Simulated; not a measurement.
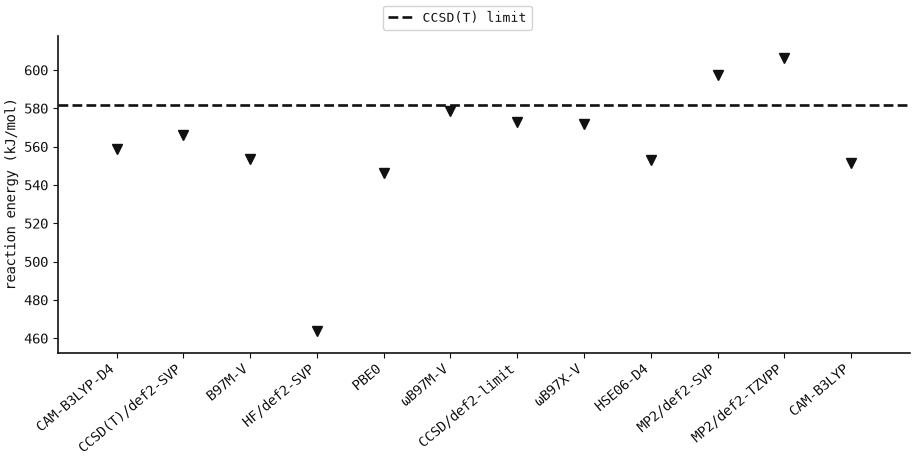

Electronic reaction energy of C₂H₉B₂N (BN(B)CC) → BH₂ ([BH2]) [doublet] + C₂H₇BN (B[N]CC) [doublet] (SMILES in brackets) at several levels (functionals in def2-TZVPP unless a basis is named), isolated molecules at PBE0-D4 triple-zeta geometries, minima by their frequencies, no zero-point or thermal terms. The line is frozen-core CCSD(T) at the basis limit (MP2 extrapolated from triple and quadruple zeta, plus CCSD(T) less MP2 in a smaller set). No dispersion term is added to PBE0 and CAM-B3LYP. The distance of CCSD(T)/def2-SVP, HF/def2-SVP, MP2/def2-SVP and MP2/def2-TZVPP to the limit includes basis error. The limit lies 10.1 kJ/mol from CCSD(T)/def2-TZVPP, so the line itself is uncertain by a part of that.

> What do zero-point energy and temperature add?

Zero-point change −34.9 kJ/mol; at 298.15 K and 1 bar the CCSD(T) limit plus thermal terms gives an enthalpy of reaction of 555.6 and a free energy of 500.2 kJ/mol (harmonic PBE0-D4 modes, ideal gas).

> Which level comes closest to the line (CCSD(T) limit), and which misses most?

Closest ωB97M-V (578.6 kJ/mol), against 581.8 kJ/mol; farthest HF/def2-SVP (463.8 kJ/mol).

Note: one conformer of each flexible molecule.
